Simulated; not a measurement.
# CH3AlClN: comparison of dispersion corrections from a Python script

Aim: a comparison of dispersion corrections, for CH3AlClN, run from a script. SMILES: N=[CH][AlH][Cl].

Program: an electronic-structure code through its Python package. The levels of theory stand in the script. These are calculated values, not measurements.

**1. The structure**

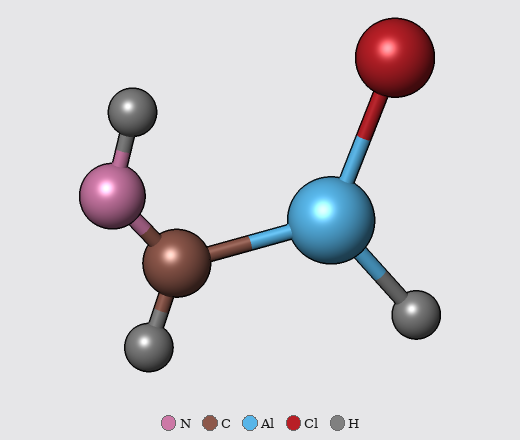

The structure that the script starts from, seen from a chosen angle (nitrogen pink, carbon brown, aluminium blue, chlorine red, hydrogen grey).

No structure file is read: the coordinates are typed or built in the script.

**2. The code**

Input file ch3alcln_disp.py:

```python
# -*- coding: utf-8 -*-
"""Dispersion corrections for CH3AlClN."""

import warnings

import dft as az

GEOMETRY = """
N    -1.00680    1.31370    0.28890
C    -0.07690    0.66390    0.72690
Al    0.59580   -0.89870   -0.26690
Cl   -0.20660   -1.48940   -2.18040
H    -1.51300    1.11510   -0.63190
H     0.38880    0.95760    1.66790
H     1.87970   -1.73020    0.34980
"""


def main():
    warnings.simplefilter("ignore", az.DeckWarning)

    geometry = az.Crystal.molecule()
    for line in GEOMETRY.strip().splitlines():
        symbol, *xyz = line.split()
        geometry = geometry.atom(symbol, [float(v) for v in xyz])

    calc = geometry.calculation().basis(gaussian="def2-SVP")
    for name in ["pbe0", "r2scan"]:
        for correction in ("d3bj", "d4"):
            r = calc.functional(name, dispersion=correction).run(threads=1).report
            print(f"{name:8s} {correction:5s} total {r['free_energy_ev']:.5f} eV, of which dispersion {1000 * r['dispersion']['energy']['ev']:.2f} meV")


if __name__ == "__main__":
    main()
```

**3. What the engine is handed**

The package turns the script's settings into the engine's input (first run):

```yaml
crystal:
  periodic: [false, false, false]
  atoms:
    - { symbol: "N", position_ang: [-1.0068, 1.3137, 0.2889] }
    - { symbol: C, position_ang: [-0.0769, 0.6639, 0.7269] }
    - { symbol: Al, position_ang: [0.5958, -0.8987, -0.2669] }
    - { symbol: Cl, position_ang: [-0.2066, -1.4894, -2.1804] }
    - { symbol: H, position_ang: [-1.513, 1.1151, -0.6319] }
    - { symbol: H, position_ang: [0.3888, 0.9576, 1.6679] }
    - { symbol: H, position_ang: [1.8797, -1.7302, 0.3498] }
basis:
  gaussian:
    orbitals: def2-SVP
hamiltonian:
  xc: pbe0
  dispersion: d3bj
```

**4. Launch**

On the command line:

```sh
python ch3alcln_disp.py
```

The log of the run:

```text
pbe0     d3bj  total -21677.67604 eV, of which dispersion -127.10 meV
pbe0     d4    total -21677.66615 eV, of which dispersion -117.21 meV
r2scan   d3bj  total -21684.82254 eV, of which dispersion -39.77 meV
r2scan   d4    total -21684.81583 eV, of which dispersion -33.06 meV
```

Run time: 11 s. Hardware: 1 thread of Arm Neoverse V2, shared host; peak memory 0.2 GiB.

**5. Inputs of later runs**

The engine's inputs for the other runs:

Run 2, against run 1:

```diff
@@ -16 +16 @@
-  dispersion: d3bj
+  dispersion: d4
```

Run 3, against run 1:

```diff
@@ -15 +15 @@
-  xc: pbe0
+  xc: r2scan
```

Run 4, against run 1:

```diff
@@ -15,2 +15,2 @@
-  xc: pbe0
-  dispersion: d3bj
+  xc: r2scan
+  dispersion: d4
```

**6. Run by run**

From the records of these 4 runs:

```tsv
run	functional	dispersion	energy (eV)	SCF cycles	CPU time (s)
1	pbe0	d3bj	-21677.6760	18	2
2	pbe0	d4	-21677.6662	18	2
3	r2scan	d3bj	-21684.8225	17	3.2
4	r2scan	d4	-21684.8158	17	3.2
```

Totals hang on method, basis and potentials, so only like runs compare.

**7. Outcome**

```
         quantity                 value
dispersion energy  -127.1 to -33.06 meV
    runs compared                     4
```

The dispersion term depends on the functional it is damped for, so it isn't a property of the molecule alone. All 4 runs converged (17 to 18 cycles). The geometry is a force-field or estimated start, not a minimum of this method, and the basis set is short of its limit. D4 holds the three-body term, and d3bj doesn't. A dispersion term here runs with damping parameters fitted for another variant or functional.
